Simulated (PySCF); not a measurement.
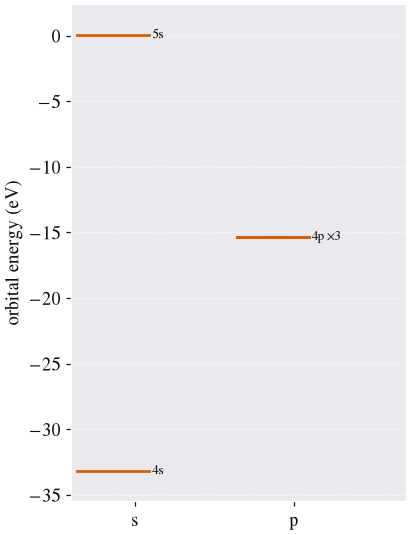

Fig. 1: Orbital energies of the mean field, from the top down to −33.2 eV, by angular momentum; ×n counts the orbitals under one label. The highest filled orbital is 5s at 0.0542 eV, the lowest empty one p at 1.57 eV. A filled level above zero isn't a property of the atom (see the remarks).

**Atomic calculation, with input and output: Rb⁻**

- system: Rb⁻, configuration 1s2 2s2 2p6 3s2 3p6 3d10 4s2 4p6 5s2, multiplicity 1.
- method: unrestricted M06-2X, aug-cc-pVDZ-X2C, spin-free X2C-1e, Gaussian nucleus (PySCF)

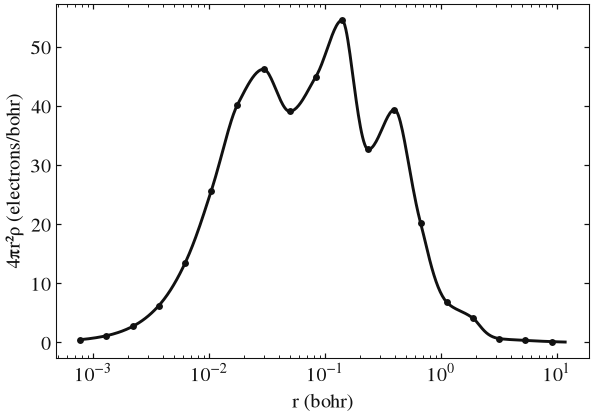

Fig. 2: Spherically averaged radial density 4πr²ρ of the mean field; markers are the stored points, which are sparse, and the line is a monotone interpolation between them. The largest stored value is 54.5 electrons/bohr at r = 0.14 bohr. Root-mean-square radii of the shells: 3s 0.545, 3p 0.558, 3d 0.578, 4s 1.57, 4p 1.87, 5s 7.44 bohr. That of 5s is set by the basis, since the level lies above zero.

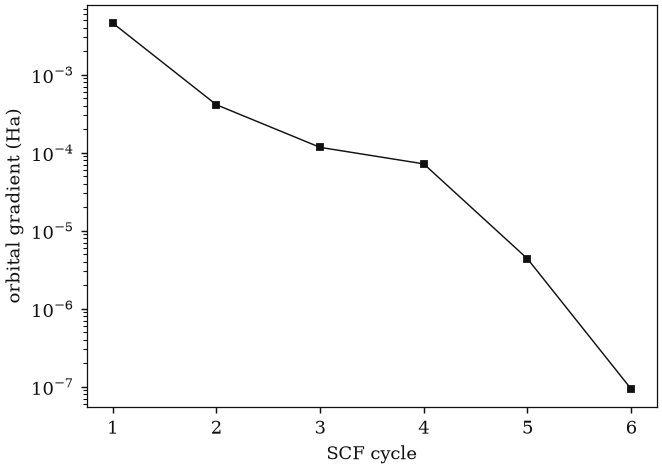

Fig. 3: Convergence: orbital gradient against the SCF cycle. The residual falls at every step. It goes from 0.0046 to 9.3×10⁻⁸ in 6 steps.

These pictures come from the run below.

## The input
```python
from pyscf import gto, scf, dft, mp, cc
import basis_set_exchange as bse
mol = gto.M(atom="Rb 0 0 0", charge=-1, spin=0, symmetry="D2h",
            basis=gto.basis.parse(bse.get_basis("aug-cc-pVDZ-X2C", elements=["Rb"], fmt="nwchem")),
            nucmod="G")
mf = dft.UKS(mol, xc="M062X").sfx2c1e()
mf.irrep_nelec = {'Ag': (7, 7), 'B1g': (1, 1), 'B2g': (1, 1), 'B3g': (1, 1), 'B1u': (3, 3), 'B2u': (3, 3), 'B3u': (3, 3)}
mf.kernel()
```

The script is an equivalent of what the driver set up; the driver started from orbitals of its own, so the log can be shorter than this script's would be, and it computed the properties (radii, ⟨L²⟩, response) afterwards. It held the occupations shell by shell, which the script's counts by irreducible representation don't always enforce.

## Output (extracts)
```
damping factor = 0
level_shift factor = 0
DIIS = <class 'pyscf.scf.diis.CDIIS'>
diis_start_cycle = 1
diis_space = 10
diis_damp = 0
SCF conv_tol = 1e-09
SCF conv_tol_grad = None
number electrons alpha = 19  beta = 19
XC functionals = M062X
    Y. Zhao and D. G. Truhlar.,  Theor. Chem. Acc. 120, 215 (2008)
    Y. Zhao and D. G. Truhlar.,  Theor. Chem. Acc. 120, 215 (2008)
cycle= 1 E= -2981.19178171669  delta_E= -0.00438  |g|= 0.00461  |ddm|= 0.72
cycle= 2 E= -2981.19181822306  delta_E= -3.65e-05  |g|= 0.000412  |ddm|= 0.0444
cycle= 3 E= -2981.19181890162  delta_E= -6.79e-07  |g|= 0.000117  |ddm|= 0.0249
cycle= 4 E= -2981.19181912192  delta_E= -2.2e-07  |g|= 7.18e-05  |ddm|= 0.0146
cycle= 5 E= -2981.19181925821  delta_E= -1.36e-07  |g|= 4.36e-06  |ddm|= 0.0231
cycle= 6 E= -2981.19181925866  delta_E= -4.47e-10  |g|= 9.32e-08  |ddm|= 0.00145
converged SCF energy = -2981.19181925866  <S^2> = -1.0658141e-14  2S+1 = 1
```

## Results in brief

| quantity | value |
| --- | --- |
| outcome | converged; a filled orbital lies above zero |
| total energy | −2981.1918 hartree |
| SCF iterations | 6 |
| hardware | 1 CPU thread, shared host |

## Remarks

The highest filled orbital (5s, 0.0542 eV) lies above zero. That is common for anions, where the functional's self-interaction leaves the outer electrons unbound; only the finite basis holds them, so such levels depend on it. Radii and densities are those of the two-component orbitals, without the picture-change correction, so the innermost s shells come out slightly too small (about 1 % for 1s near Z = 40, more for heavier atoms).
